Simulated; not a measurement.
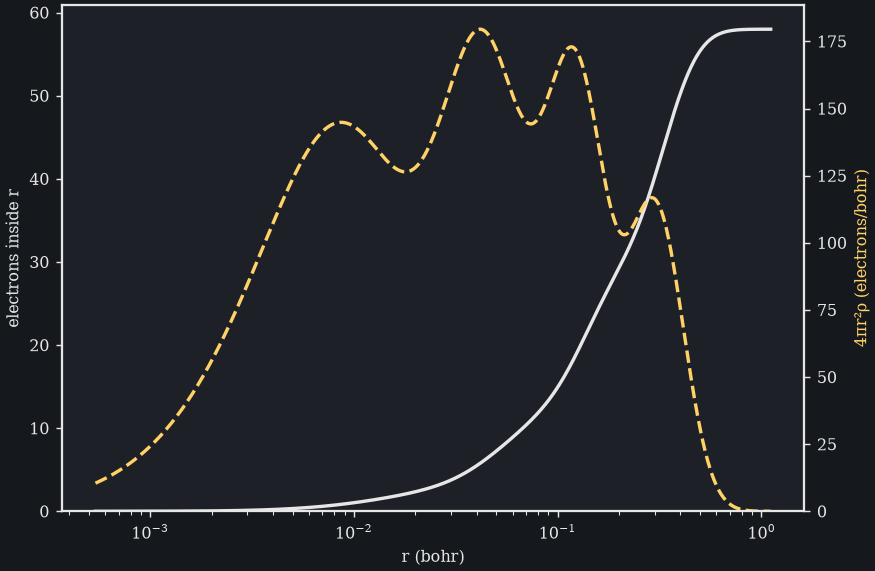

System: the neptunium ion Np³⁵⁺, configuration [Kr] 4d10 4f12 (4f5/2: 6, 4f7/2: 6). All numbers are computed, not measured: Dirac Kohn-Sham, PBE, spin-unpolarised, spherical densities, finite nucleus (the in-house radial solver).

The plot shows the number of electrons inside radius r (solid) and the radial density 4πr²ρ (dashed).

### What does the plot show?

The count levels off at 58 electrons. Half of them lie within 0.197 bohr, 90 % within 0.428 bohr and 99 % within 0.619 bohr. The radial density has minima at 0.0179, 0.0737 and 0.212 bohr, where the count stands at 2.1, 10.9 and 30.5; these part the shells that the density resolves.

The run behind this took 0.12 s of wall time on one thread (processor not recorded).
